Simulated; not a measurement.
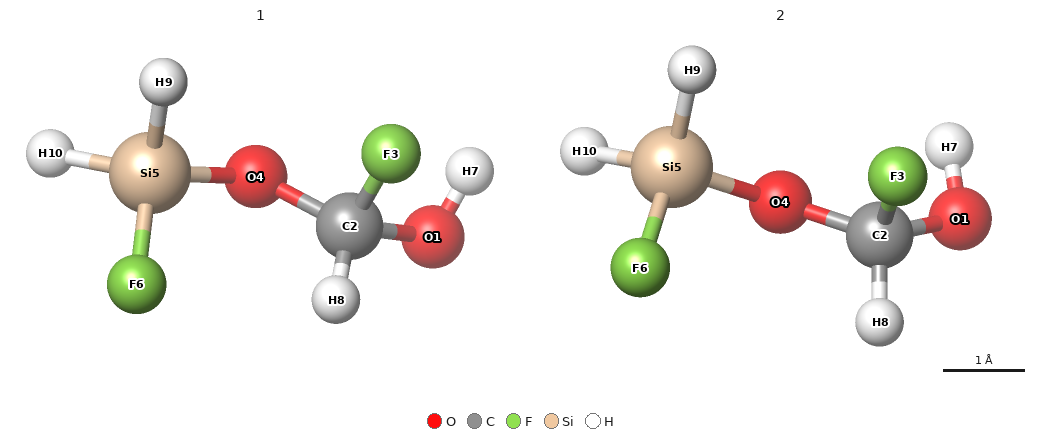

Two geometries of CH₄F₂O₂Si (coarse preliminary run), drawn at one scale. One is the start of a relaxation, the other its converged end. Style: ball-and-stick. Shown at a tilt.

The calculation used an electronic-structure code, RKS PBE-D4/def2-SVP. Set-up: force threshold 0.03 eV/Å; at most 200 steps.

Which one is relaxed?

Structure 2 is the relaxed one. The start comes from a force field. The energy falls by 66.0 kJ/mol in 10 geometry steps. The largest force component goes from 3.6 to 0.02 eV/Å. The atom that moves furthest after the best rigid fit is H7 (0.67 Å). Largest moves by element: H 0.67 Å, F 0.50 Å, O 0.34 Å, C 0.17 Å, Si 0.08 Å. Some distances before and after: O1–C2 1.436 → 1.358 Å, C2–F3 1.327 → 1.403 Å, C2–H8 1.055 → 1.112 Å, C2–O4 1.443 → 1.393 Å. Among the angles between lasting bonds that change: C2–O4–Si5 113.4° → 125.1°, O1–C2–F3 102.6° → 111.3°, O4–Si5–H10 110.8° → 103.9°. Among other motions, groups turn about O1–C2 by about 50°, C2–O4 by about 35°.

The run behind this (10 atoms in its input) took 10 s of wall time on 4 threads of Intel Xeon Platinum 8488C. The command was `dft run in.yaml --threads 4 --pin off --events-out ev --progress --plain --max-ram 10444MiB`. The host was shared with other jobs. The program was a development build.
